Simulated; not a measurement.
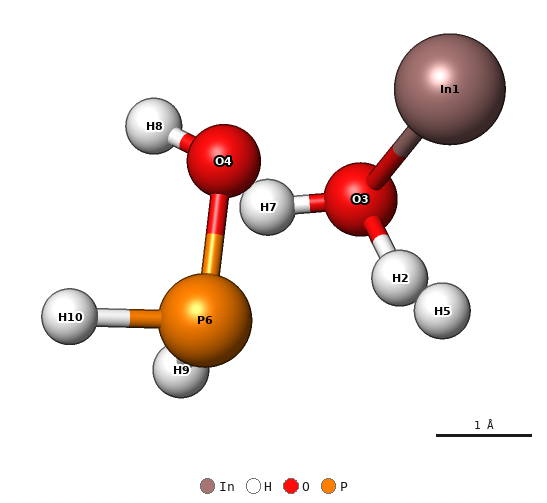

*The structure as given in the input (ball-and-stick view, seen at a tilt; atoms are numbered from 1 in the order of the input). Sticks mark near contacts.*

**Molecular dynamics of InPH₆O₂ (part 1 of 5)**

System: InPH₆O₂.
Method: RKS BLYP-D4/def2-SVP.

It belongs to a series of runs on one base structure; here: dynamics from the highest image of the converged band. Figures and captions count atoms from 1; the log counts them from 0 in places.

The input:
```yaml
crystal:
  periodic: [false, false, false]
  atoms:
    - { symbol: In, position_ang: [1.599321, 1.571662, -0.892569] }
    - { symbol: H, position_ang: [-0.213765, 0.374512, -1.627057] }
    - { symbol: O, position_ang: [-0.770168, 1.458136, -1.273352] }
    - { symbol: O, position_ang: [0.81481, 0.033282, 1.164492] }
    - { symbol: H, position_ang: [0.546436, -0.300842, -1.815845] }
    - { symbol: P, position_ang: [0.344109, -1.587754, 0.794961] }
    - { symbol: H, position_ang: [-1.332399, 1.246559, -0.499706] }
    - { symbol: H, position_ang: [0.169446, 0.501732, 1.732103] }
    - { symbol: H, position_ang: [-0.997495, -1.355034, 0.303525] }
    - { symbol: H, position_ang: [-0.160294, -1.942353, 2.113448] }
basis:
  gaussian: { orbitals: def2-SVP }
hamiltonian:
  xc: blyp
  dispersion: d4
md:
  timestep: 0.5
  n_steps: 200
  ensemble: nve
  temperature: 100.0
  initial_velocities: maxwell_boltzmann
  seed: 3368
```

Command:
```bash
dft run input.yaml --threads 2 --pin off --max-ram 3072MiB --backend cpu --events-out ev --progress --plain --runs-dir out
```

The program's output:
```
Engine: dft, x86_64-unknown-linux-gnu
Functional definition: BLYP
  parameter beta = 0.0042
  parameter a = 0.04918
  parameter b = 0.132
  parameter c = 0.2533
  parameter d = 0.349
  exchange = b88_x(beta = beta)
  correlation = lyp_c(a = a, b = b, c = c, d = d)
1157 factors; their error is unknown
mean field evaluation 1: about -18633.7735 eV, gradient 7.8e1 eV
mean field evaluation 2: about -18462.9324 eV, gradient 2.2e2 eV
mean field evaluation 4: about -18643.2118 eV, gradient 3.4e1 eV
mean field evaluation 8: about -18645.3276 eV, gradient 1.9e-1 eV
mean field evaluation 16: about -18645.3071 eV, gradient 3.6e-4 eV
mean field -18645.30709315 eV, -685.2023974301 hartree, gradient 3.2e-5 eV, S^2 0.000000; 0 other end points of the search recorded, 0 dependent functions left out
the calculation of the forces begins
reference -18645.30743176 eV, -685.2024098740 hartree; 29, 29 occupied and 73, 73 virtual orbitals, 1157 factors
md step     0: t =     0.00 fs  T =   100.0 K  F+E_penalty+E_count = -18645.88919027 eV  E_kin = 0.103408 eV  conserved = -18645.78578227 eV  (29 SCF iters)
these checks for a lower state are left out or cut short: starts, cluster_reference, orbital_swaps, neighbouring_geometries, increment
1157 factors; their error is unknown
mean field -18645.30721915 eV, -685.2024020608 hartree, gradient 1.2e-5 eV, S^2 0.000000; 0 other end points of the search recorded, 0 dependent functions left out
the calculation of the forces begins
reference -18645.30755767 eV, -685.2024145011 hartree; 29, 29 occupied and 73, 73 virtual orbitals, 1157 factors
md step     1: t =     0.50 fs  T =    99.3 K  F+E_penalty+E_count = -18645.88842503 eV  E_kin = 0.102652 eV  conserved = -18645.78577263 eV  (32 SCF iters, 3 dispersion substeps)
[... from here on the SCF iterations and repeated set-up lines of each step are left out, up to the last step ...]
md step     2: t =     1.00 fs  T =    97.2 K  F+E_penalty+E_count = -18645.88628635 eV  E_kin = 0.100543 eV  conserved = -18645.78574346 eV  (32 SCF iters, 3 dispersion substeps)
md step     3: t =     1.50 fs  T =    94.3 K  F+E_penalty+E_count = -18645.88323319 eV  E_kin = 0.097527 eV  conserved = -18645.78570642 eV  (32 SCF iters, 3 dispersion substeps)
md step     4: t =     2.00 fs  T =    91.1 K  F+E_penalty+E_count = -18645.87985359 eV  E_kin = 0.094179 eV  conserved = -18645.78567420 eV  (32 SCF iters, 3 dispersion substeps)
md step     5: t =     2.50 fs  T =    88.0 K  F+E_penalty+E_count = -18645.87666019 eV  E_kin = 0.091004 eV  conserved = -18645.78565649 eV  (32 SCF iters, 3 dispersion substeps)
md step     6: t =     3.00 fs  T =    85.4 K  F+E_penalty+E_count = -18645.87393850 eV  E_kin = 0.088282 eV  conserved = -18645.78565617 eV  (32 SCF iters, 3 dispersion substeps)
md step     7: t =     3.50 fs  T =    83.2 K  F+E_penalty+E_count = -18645.87170320 eV  E_kin = 0.086035 eV  conserved = -18645.78566848 eV  (32 SCF iters, 3 dispersion substeps)
md step     8: t =     4.00 fs  T =    81.3 K  F+E_penalty+E_count = -18645.86977112 eV  E_kin = 0.084087 eV  conserved = -18645.78568366 eV  (32 SCF iters, 3 dispersion substeps)
md step     9: t =     4.50 fs  T =    79.5 K  F+E_penalty+E_count = -18645.86791470 eV  E_kin = 0.082224 eV  conserved = -18645.78569094 eV  (31 SCF iters, 3 dispersion substeps)
md step    10: t =     5.00 fs  T =    77.7 K  F+E_penalty+E_count = -18645.86603051 eV  E_kin = 0.080347 eV  conserved = -18645.78568335 eV  (31 SCF iters, 3 dispersion substeps)
md step    11: t =     5.50 fs  T =    76.0 K  F+E_penalty+E_count = -18645.86424809 eV  E_kin = 0.078587 eV  conserved = -18645.78566100 eV  (32 SCF iters, 3 dispersion substeps)
md step    12: t =     6.00 fs  T =    74.7 K  F+E_penalty+E_count = -18645.86292409 eV  E_kin = 0.077292 eV  conserved = -18645.78563242 eV  (32 SCF iters, 3 dispersion substeps)
md step    13: t =     6.50 fs  T =    74.4 K  F+E_penalty+E_count = -18645.86251007 eV  E_kin = 0.076899 eV  conserved = -18645.78561093 eV  (32 SCF iters, 3 dispersion substeps)
md step    14: t =     7.00 fs  T =    75.2 K  F+E_penalty+E_count = -18645.86334668 eV  E_kin = 0.077738 eV  conserved = -18645.78560845 eV  (32 SCF iters, 3 dispersion substeps)
md step    15: t =     7.50 fs  T =    77.2 K  F+E_penalty+E_count = -18645.86548162 eV  E_kin = 0.079853 eV  conserved = -18645.78562892 eV  (32 SCF iters, 3 dispersion substeps)
md step    16: t =     8.00 fs  T =    80.2 K  F+E_penalty+E_count = -18645.86860941 eV  E_kin = 0.082943 eV  conserved = -18645.78566609 eV  (32 SCF iters, 3 dispersion substeps)
md step    17: t =     8.50 fs  T =    83.6 K  F+E_penalty+E_count = -18645.87216956 eV  E_kin = 0.086463 eV  conserved = -18645.78570645 eV  (32 SCF iters, 3 dispersion substeps)
md step    18: t =     9.00 fs  T =    86.9 K  F+E_penalty+E_count = -18645.87555688 eV  E_kin = 0.089821 eV  conserved = -18645.78573593 eV  (30 SCF iters, 3 dispersion substeps)
md step    19: t =     9.50 fs  T =    89.5 K  F+E_penalty+E_count = -18645.87834050 eV  E_kin = 0.092594 eV  conserved = -18645.78574641 eV  (32 SCF iters, 3 dispersion substeps)
md step    20: t =    10.00 fs  T =    91.5 K  F+E_penalty+E_count = -18645.88039218 eV  E_kin = 0.094654 eV  conserved = -18645.78573818 eV  (32 SCF iters, 3 dispersion substeps)
md step    21: t =    10.50 fs  T =    93.0 K  F+E_penalty+E_count = -18645.88188160 eV  E_kin = 0.096163 eV  conserved = -18645.78571906 eV  (32 SCF iters, 3 dispersion substeps)
md step    22: t =    11.00 fs  T =    94.2 K  F+E_penalty+E_count = -18645.88315889 eV  E_kin = 0.097460 eV  conserved = -18645.78569881 eV  (32 SCF iters, 3 dispersion substeps)
md step    23: t =    11.50 fs  T =    95.7 K  F+E_penalty+E_count = -18645.88459598 eV  E_kin = 0.098911 eV  conserved = -18645.78568527 eV  (32 SCF iters, 3 dispersion substeps)
md step    24: t =    12.00 fs  T =    97.5 K  F+E_penalty+E_count = -18645.88645708 eV  E_kin = 0.100776 eV  conserved = -18645.78568138 eV  (32 SCF iters, 3 dispersion substeps)
md step    25: t =    12.50 fs  T =    99.8 K  F+E_penalty+E_count = -18645.88884568 eV  E_kin = 0.103161 eV  conserved = -18645.78568487 eV  (32 SCF iters, 3 dispersion substeps)
md step    26: t =    13.00 fs  T =   102.5 K  F+E_penalty+E_count = -18645.89173326 eV  E_kin = 0.106043 eV  conserved = -18645.78569069 eV  (32 SCF iters, 3 dispersion substeps)
md step    27: t =    13.50 fs  T =   105.7 K  F+E_penalty+E_count = -18645.89503750 eV  E_kin = 0.109344 eV  conserved = -18645.78569382 eV  (32 SCF iters, 3 dispersion substeps)
md step    28: t =    14.00 fs  T =   109.3 K  F+E_penalty+E_count = -18645.89870340 eV  E_kin = 0.113012 eV  conserved = -18645.78569184 eV  (32 SCF iters, 3 dispersion substeps)
md step    29: t =    14.50 fs  T =   113.2 K  F+E_penalty+E_count = -18645.90274554 eV  E_kin = 0.117059 eV  conserved = -18645.78568634 eV  (32 SCF iters, 3 dispersion substeps)
md step    30: t =    15.00 fs  T =   117.5 K  F+E_penalty+E_count = -18645.90722801 eV  E_kin = 0.121546 eV  conserved = -18645.78568247 eV  (32 SCF iters, 3 dispersion substeps)
md step    31: t =    15.50 fs  T =   122.3 K  F+E_penalty+E_count = -18645.91218615 eV  E_kin = 0.126499 eV  conserved = -18645.78568696 eV  (32 SCF iters, 3 dispersion substeps)
md step    32: t =    16.00 fs  T =   127.5 K  F+E_penalty+E_count = -18645.91752323 eV  E_kin = 0.131819 eV  conserved = -18645.78570421 eV  (32 SCF iters, 3 dispersion substeps)
md step    33: t =    16.50 fs  T =   132.7 K  F+E_penalty+E_count = -18645.92294275 eV  E_kin = 0.137210 eV  conserved = -18645.78573252 eV  (32 SCF iters, 3 dispersion substeps)
md step    34: t =    17.00 fs  T =   137.5 K  F+E_penalty+E_count = -18645.92797640 eV  E_kin = 0.142214 eV  conserved = -18645.78576247 eV  (32 SCF iters, 3 dispersion substeps)
md step    35: t =    17.50 fs  T =   141.5 K  F+E_penalty+E_count = -18645.93212896 eV  E_kin = 0.146349 eV  conserved = -18645.78578033 eV  (32 SCF iters, 3 dispersion substeps)
md step    36: t =    18.00 fs  T =   144.4 K  F+E_penalty+E_count = -18645.93509107 eV  E_kin = 0.149317 eV  conserved = -18645.78577420 eV  (32 SCF iters, 3 dispersion substeps)
md step    37: t =    18.50 fs  T =   146.2 K  F+E_penalty+E_count = -18645.93692167 eV  E_kin = 0.151181 eV  conserved = -18645.78574049 eV  (30 SCF iters, 3 dispersion substeps)
md step    38: t =    19.00 fs  T =   147.4 K  F+E_penalty+E_count = -18645.93810202 eV  E_kin = 0.152415 eV  conserved = -18645.78568694 eV  (32 SCF iters, 3 dispersion substeps)
md step    39: t =    19.50 fs  T =   148.7 K  F+E_penalty+E_count = -18645.93941766 eV  E_kin = 0.153787 eV  conserved = -18645.78563016 eV  (32 SCF iters, 3 dispersion substeps)
md step    40: t =    20.00 fs  T =   151.0 K  F+E_penalty+E_count = -18645.94170145 eV  E_kin = 0.156111 eV  conserved = -18645.78559080 eV  (32 SCF iters, 3 dispersion substeps)
md step    41: t =    20.50 fs  T =   154.7 K  F+E_penalty+E_count = -18645.94552295 eV  E_kin = 0.159937 eV  conserved = -18645.78558585 eV  (32 SCF iters, 3 dispersion substeps)
md step    42: t =    21.00 fs  T =   159.9 K  F+E_penalty+E_count = -18645.95093661 eV  E_kin = 0.165313 eV  conserved = -18645.78562361 eV  (32 SCF iters, 3 dispersion substeps)
md step    43: t =    21.50 fs  T =   166.0 K  F+E_penalty+E_count = -18645.95737872 eV  E_kin = 0.171680 eV  conserved = -18645.78569881 eV  (32 SCF iters, 3 dispersion substeps)
md step    44: t =    22.00 fs  T =   172.1 K  F+E_penalty+E_count = -18645.96376987 eV  E_kin = 0.177977 eV  conserved = -18645.78579268 eV  (32 SCF iters, 3 dispersion substeps)
md step    45: t =    22.50 fs  T =   176.9 K  F+E_penalty+E_count = -18645.96881890 eV  E_kin = 0.182943 eV  conserved = -18645.78587559 eV  (32 SCF iters, 3 dispersion substeps)
md step    46: t =    23.00 fs  T =   179.4 K  F+E_penalty+E_count = -18645.97146923 eV  E_kin = 0.185554 eV  conserved = -18645.78591518 eV  (31 SCF iters, 3 dispersion substeps)
md step    47: t =    23.50 fs  T =   179.4 K  F+E_penalty+E_count = -18645.97136255 eV  E_kin = 0.185473 eV  conserved = -18645.78588913 eV  (31 SCF iters, 3 dispersion substeps)
md step    48: t =    24.00 fs  T =   177.3 K  F+E_penalty+E_count = -18645.96913520 eV  E_kin = 0.183337 eV  conserved = -18645.78579849 eV  (31 SCF iters, 3 dispersion substeps)
md step    49: t =    24.50 fs  T =   174.7 K  F+E_penalty+E_count = -18645.96635288 eV  E_kin = 0.180677 eV  conserved = -18645.78567589 eV  (30 SCF iters, 3 dispersion substeps)
md step    50: t =    25.00 fs  T =   173.5 K  F+E_penalty+E_count = -18645.96498618 eV  E_kin = 0.179410 eV  conserved = -18645.78557645 eV  (31 SCF iters, 3 dispersion substeps)
md step    51: t =    25.50 fs  T =   175.1 K  F+E_penalty+E_count = -18645.96657239 eV  E_kin = 0.181021 eV  conserved = -18645.78555102 eV  (31 SCF iters, 3 dispersion substeps)
md step    52: t =    26.00 fs  T =   179.7 K  F+E_penalty+E_count = -18645.97146267 eV  E_kin = 0.185847 eV  conserved = -18645.78561580 eV  (32 SCF iters, 3 dispersion substeps)
md step    53: t =    26.50 fs  T =   186.5 K  F+E_penalty+E_count = -18645.97859966 eV  E_kin = 0.192859 eV  conserved = -18645.78574050 eV  (32 SCF iters, 3 dispersion substeps)
md step    54: t =    27.00 fs  T =   193.5 K  F+E_penalty+E_count = -18645.98599174 eV  E_kin = 0.200126 eV  conserved = -18645.78586566 eV  (32 SCF iters, 3 dispersion substeps)
md step    55: t =    27.50 fs  T =   198.9 K  F+E_penalty+E_count = -18645.99162629 eV  E_kin = 0.205690 eV  conserved = -18645.78593622 eV  (31 SCF iters, 3 dispersion substeps)
md step    56: t =    28.00 fs  T =   201.5 K  F+E_penalty+E_count = -18645.99432328 eV  E_kin = 0.208396 eV  conserved = -18645.78592751 eV  (31 SCF iters, 3 dispersion substeps)
md step    57: t =    28.50 fs  T =   201.4 K  F+E_penalty+E_count = -18645.99413264 eV  E_kin = 0.208282 eV  conserved = -18645.78585089 eV  (30 SCF iters, 3 dispersion substeps)
md step    58: t =    29.00 fs  T =   199.6 K  F+E_penalty+E_count = -18645.99217969 eV  E_kin = 0.206438 eV  conserved = -18645.78574122 eV  (31 SCF iters, 3 dispersion substeps)
md step    59: t =    29.50 fs  T =   197.8 K  F+E_penalty+E_count = -18645.99013011 eV  E_kin = 0.204490 eV  conserved = -18645.78563986 eV  (31 SCF iters, 3 dispersion substeps)
md step    60: t =    30.00 fs  T =   197.2 K  F+E_penalty+E_count = -18645.98954140 eV  E_kin = 0.203961 eV  conserved = -18645.78558006 eV  (31 SCF iters, 3 dispersion substeps)
md step    61: t =    30.50 fs  T =   199.0 K  F+E_penalty+E_count = -18645.99133111 eV  E_kin = 0.205752 eV  conserved = -18645.78557936 eV  (31 SCF iters, 3 dispersion substeps)
md step    62: t =    31.00 fs  T =   202.9 K  F+E_penalty+E_count = -18645.99549360 eV  E_kin = 0.209856 eV  conserved = -18645.78563722 eV  (32 SCF iters, 3 dispersion substeps)
md step    63: t =    31.50 fs  T =   208.3 K  F+E_penalty+E_count = -18646.00110819 eV  E_kin = 0.215372 eV  conserved = -18645.78573609 eV  (32 SCF iters, 3 dispersion substeps)
md step    64: t =    32.00 fs  T =   213.5 K  F+E_penalty+E_count = -18646.00662276 eV  E_kin = 0.220778 eV  conserved = -18645.78584507 eV  (31 SCF iters, 3 dispersion substeps)
md step    65: t =    32.50 fs  T =   217.0 K  F+E_penalty+E_count = -18646.01035439 eV  E_kin = 0.224429 eV  conserved = -18645.78592534 eV  (31 SCF iters, 3 dispersion substeps)
md step    66: t =    33.00 fs  T =   217.7 K  F+E_penalty+E_count = -18646.01110425 eV  E_kin = 0.225164 eV  conserved = -18645.78594061 eV  (31 SCF iters, 3 dispersion substeps)
md step    67: t =    33.50 fs  T =   215.5 K  F+E_penalty+E_count = -18646.00871042 eV  E_kin = 0.222837 eV  conserved = -18645.78587360 eV  (31 SCF iters, 3 dispersion substeps)
md step    68: t =    34.00 fs  T =   211.3 K  F+E_penalty+E_count = -18646.00428871 eV  E_kin = 0.218547 eV  conserved = -18645.78574205 eV  (31 SCF iters, 3 dispersion substeps)
md step    69: t =    34.50 fs  T =   207.3 K  F+E_penalty+E_count = -18645.99992773 eV  E_kin = 0.214326 eV  conserved = -18645.78560123 eV  (31 SCF iters, 3 dispersion substeps)
md step    70: t =    35.00 fs  T =   205.3 K  F+E_penalty+E_count = -18645.99781647 eV  E_kin = 0.212294 eV  conserved = -18645.78552293 eV  (31 SCF iters, 3 dispersion substeps)
md step    71: t =    35.50 fs  T =   206.6 K  F+E_penalty+E_count = -18645.99915492 eV  E_kin = 0.213603 eV  conserved = -18645.78555186 eV  (31 SCF iters, 3 dispersion substeps)
md step    72: t =    36.00 fs  T =   210.6 K  F+E_penalty+E_count = -18646.00348637 eV  E_kin = 0.217813 eV  conserved = -18645.78567357 eV  (31 SCF iters, 3 dispersion substeps)
md step    73: t =    36.50 fs  T =   215.7 K  F+E_penalty+E_count = -18646.00892299 eV  E_kin = 0.223102 eV  conserved = -18645.78582141 eV  (31 SCF iters, 3 dispersion substeps)
md step    74: t =    37.00 fs  T =   219.7 K  F+E_penalty+E_count = -18646.01315592 eV  E_kin = 0.227237 eV  conserved = -18645.78591917 eV  (31 SCF iters, 3 dispersion substeps)
md step    75: t =    37.50 fs  T =   221.2 K  F+E_penalty+E_count = -18646.01461764 eV  E_kin = 0.228692 eV  conserved = -18645.78592537 eV  (31 SCF iters, 3 dispersion substeps)
md step    76: t =    38.00 fs  T =   219.8 K  F+E_penalty+E_count = -18646.01314046 eV  E_kin = 0.227293 eV  conserved = -18645.78584723 eV  (31 SCF iters, 3 dispersion substeps)
md step    77: t =    38.50 fs  T =   216.8 K  F+E_penalty+E_count = -18646.00987424 eV  E_kin = 0.224148 eV  conserved = -18645.78572598 eV  (29 SCF iters, 3 dispersion substeps)
md step    78: t =    39.00 fs  T =   213.8 K  F+E_penalty+E_count = -18646.00666351 eV  E_kin = 0.221051 eV  conserved = -18645.78561228 eV  (31 SCF iters, 3 dispersion substeps)
md step    79: t =    39.50 fs  T =   212.5 K  F+E_penalty+E_count = -18646.00526171 eV  E_kin = 0.219716 eV  conserved = -18645.78554540 eV  (31 SCF iters, 3 dispersion substeps)
md step    80: t =    40.00 fs  T =   213.9 K  F+E_penalty+E_count = -18646.00670070 eV  E_kin = 0.221156 eV  conserved = -18645.78554511 eV  (31 SCF iters, 3 dispersion substeps)
md step    81: t =    40.50 fs  T =   217.9 K  F+E_penalty+E_count = -18646.01096937 eV  E_kin = 0.225359 eV  conserved = -18645.78560990 eV  (31 SCF iters, 3 dispersion substeps)
md step    82: t =    41.00 fs  T =   223.7 K  F+E_penalty+E_count = -18646.01703417 eV  E_kin = 0.231314 eV  conserved = -18645.78571970 eV  (31 SCF iters, 3 dispersion substeps)
md step    83: t =    41.50 fs  T =   229.5 K  F+E_penalty+E_count = -18646.02316488 eV  E_kin = 0.237325 eV  conserved = -18645.78583973 eV  (31 SCF iters, 3 dispersion substeps)
md step    84: t =    42.00 fs  T =   233.6 K  F+E_penalty+E_count = -18646.02749855 eV  E_kin = 0.241572 eV  conserved = -18645.78592620 eV  (31 SCF iters, 3 dispersion substeps)
md step    85: t =    42.50 fs  T =   234.8 K  F+E_penalty+E_count = -18646.02873004 eV  E_kin = 0.242791 eV  conserved = -18645.78593934 eV  (31 SCF iters, 3 dispersion substeps)
md step    86: t =    43.00 fs  T =   232.9 K  F+E_penalty+E_count = -18646.02672119 eV  E_kin = 0.240859 eV  conserved = -18645.78586248 eV  (31 SCF iters, 3 dispersion substeps)
md step    87: t =    43.50 fs  T =   229.2 K  F+E_penalty+E_count = -18646.02272896 eV  E_kin = 0.237008 eV  conserved = -18645.78572092 eV  (31 SCF iters, 3 dispersion substeps)
md step    88: t =    44.00 fs  T =   225.7 K  F+E_penalty+E_count = -18646.01898073 eV  E_kin = 0.233398 eV  conserved = -18645.78558239 eV  (31 SCF iters, 3 dispersion substeps)
md step    89: t =    44.50 fs  T =   224.4 K  F+E_penalty+E_count = -18646.01761976 eV  E_kin = 0.232094 eV  conserved = -18645.78552536 eV  (31 SCF iters, 3 dispersion substeps)
md step    90: t =    45.00 fs  T =   226.2 K  F+E_penalty+E_count = -18646.01952133 eV  E_kin = 0.233934 eV  conserved = -18645.78558697 eV  (31 SCF iters, 3 dispersion substeps)
md step    91: t =    45.50 fs  T =   230.2 K  F+E_penalty+E_count = -18646.02374344 eV  E_kin = 0.238010 eV  conserved = -18645.78573334 eV  (31 SCF iters, 3 dispersion substeps)
md step    92: t =    46.00 fs  T =   234.2 K  F+E_penalty+E_count = -18646.02803643 eV  E_kin = 0.242154 eV  conserved = -18645.78588196 eV  (31 SCF iters, 3 dispersion substeps)
md step    93: t =    46.50 fs  T =   236.1 K  F+E_penalty+E_count = -18646.03008610 eV  E_kin = 0.244129 eV  conserved = -18645.78595691 eV  (31 SCF iters, 3 dispersion substeps)
md step    94: t =    47.00 fs  T =   234.8 K  F+E_penalty+E_count = -18646.02868159 eV  E_kin = 0.242751 eV  conserved = -18645.78593011 eV  (31 SCF iters, 3 dispersion substeps)
md step    95: t =    47.50 fs  T =   230.5 K  F+E_penalty+E_count = -18646.02417627 eV  E_kin = 0.238351 eV  conserved = -18645.78582490 eV  (31 SCF iters, 3 dispersion substeps)
md step    96: t =    48.00 fs  T =   224.8 K  F+E_penalty+E_count = -18646.01815945 eV  E_kin = 0.232467 eV  conserved = -18645.78569232 eV  (29 SCF iters, 3 dispersion substeps)
md step    97: t =    48.50 fs  T =   219.6 K  F+E_penalty+E_count = -18646.01267780 eV  E_kin = 0.227094 eV  conserved = -18645.78558411 eV  (31 SCF iters, 3 dispersion substeps)
md step    98: t =    49.00 fs  T =   216.5 K  F+E_penalty+E_count = -18646.00942434 eV  E_kin = 0.223889 eV  conserved = -18645.78553504 eV  (24 SCF iters, 3 dispersion substeps)
md step    99: t =    49.50 fs  T =   216.2 K  F+E_penalty+E_count = -18646.00917546 eV  E_kin = 0.223618 eV  conserved = -18645.78555769 eV  (23 SCF iters, 3 dispersion substeps)
md step   100: t =    50.00 fs  T =   218.5 K  F+E_penalty+E_count = -18646.01157981 eV  E_kin = 0.225936 eV  conserved = -18645.78564338 eV  (32 SCF iters, 3 dispersion substeps)
md step   101: t =    50.50 fs  T =   222.0 K  F+E_penalty+E_count = -18646.01529724 eV  E_kin = 0.229533 eV  conserved = -18645.78576472 eV  (32 SCF iters, 3 dispersion substeps)
md step   102: t =    51.00 fs  T =   224.9 K  F+E_penalty+E_count = -18646.01844445 eV  E_kin = 0.232565 eV  conserved = -18645.78587989 eV  (32 SCF iters, 3 dispersion substeps)
md step   103: t =    51.50 fs  T =   225.6 K  F+E_penalty+E_count = -18646.01926883 eV  E_kin = 0.233328 eV  conserved = -18645.78594106 eV  (32 SCF iters, 3 dispersion substeps)
```

Timing: the BLYP-D4/def2-SVP dynamics run behind this (10 atoms in its input) took 3.2 min (wall time) on 2 threads of Intel Xeon 6975P-C (Granite Rapids), with a peak memory of 0.16 GiB. The host was shared, so the time is rough. The program was a development build.
